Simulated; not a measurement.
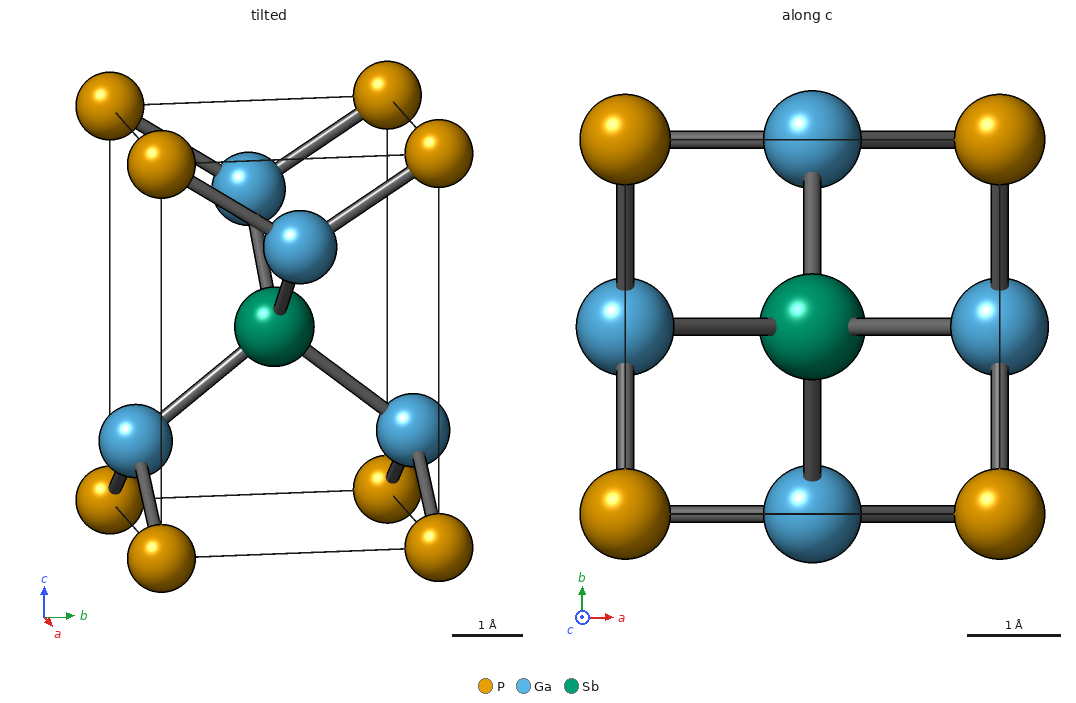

View slightly off an axis and along the c axis, drawn as a ball-and-stick model. The wireframe shows the conventional unit cell.

Ga₂SbP, space group P-4m2 (No. 115), a = 4.064 Å, b = 4.064 Å, c = 5.803 Å, α = 90.00°, β = 90.00°, γ = 90.00°. Its origin is a structure type filled with these elements by a generator (whether the compound takes this form wasn't checked). The cell was then strained or its atoms displaced on purpose. It went into a calculation with the program.

This one geometry was computed with an electronic-structure code (DFT, plane waves, PAW) at three levels of theory: HSE06, r2SCAN and PBE. It was relaxed with r2SCAN and then strained.

Which level gives the highest pressure at this volume, and what does that say about its equilibrium volume?

Answer. Highest: PBE (3.1 GPa), which points to the largest equilibrium volume. Lowest, with the smallest volume: HSE06 (1.4 GPa) and r2SCAN (1.0 GPa). Levels within 0.5 GPa of each other can't be told apart.

How does the band gap change with the level of theory?

Answer. PBE: a gap of 0.18 eV, direct; r2SCAN: a gap of 0.53 eV, direct; HSE06: a gap of 0.89 eV, direct.

Collect the results in a table.

Answer.
| level | cutoff (eV) | k-mesh of the run's cell | gap (eV) | pressure (GPa) |
| --- | --- | --- | --- | --- |
| HSE06 | 420 | 4×4×4 | 0.89 | 1.4 |
| r2SCAN | 500 | 6×6×4 | 0.53 | 1.0 |
| PBE | 420 | 6×6×4 | 0.18 | 3.1 |

Gaps are taken on the k-mesh, the band path or extra points of each run.

Wall-clock times with 4 atoms in the input: PBE single point, 2.7 s; r2SCAN single point, 5.7 s; HSE06 single point, 57 s. They ran on 4 threads (processor not recorded). This isn't a like-for-like benchmark. The program was a development build.
